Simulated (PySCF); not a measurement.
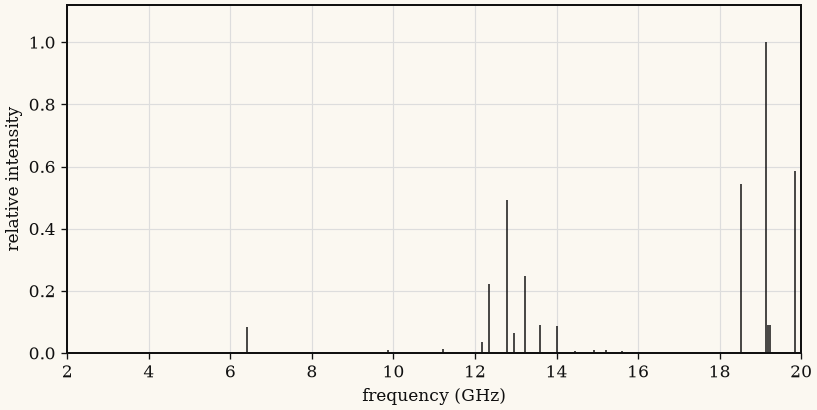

Simulated rotational absorption lines between 2 and 20 GHz at 1.5 K: rigid rotor with the equilibrium constants and dipole of one optimised conformer (PBE0-D3(BJ)/def2-SVP, PySCF 2.14.0), commonest isotopes; no centrifugal distortion, hyperfine structure, internal rotation or nuclear-spin weights; lines within 1 MHz of each other are summed.

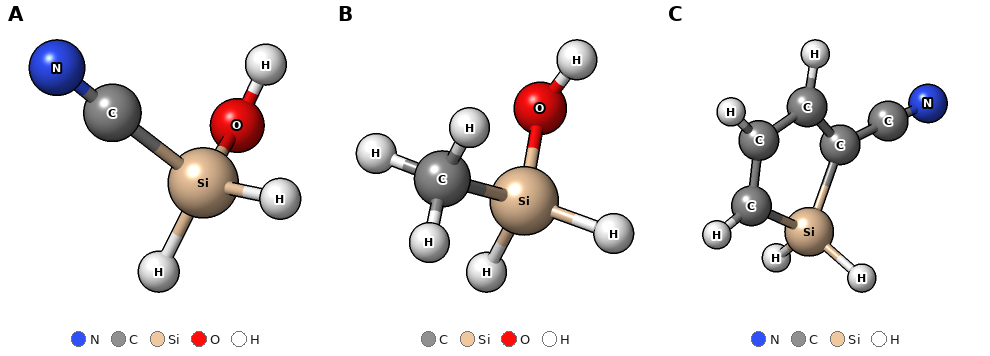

**Which molecule gives this spectrum? Choose among the lettered structures.**

Structure A, CH₃NOSi, SMILES N#C[SiH2]O. Rotational constants A, B, C = 17.44, 3.418, 2.978 GHz, |μa|, |μb|, |μc| = 2.71, 0.35, 1.20 D.

Note: coarse grid, loose stop and no frequency check, small forces are noise and the end may be a saddle.

Timing: 3 timed runs behind this (PBE0-D3(BJ)/def2-SVP geometry optimisation; inputs of 7 to 12 atoms) needed 9.4 to 75 s of wall time each, on one thread of Arm Neoverse N1 or Arm Neoverse V1. The hosts were shared, so the times are rough.
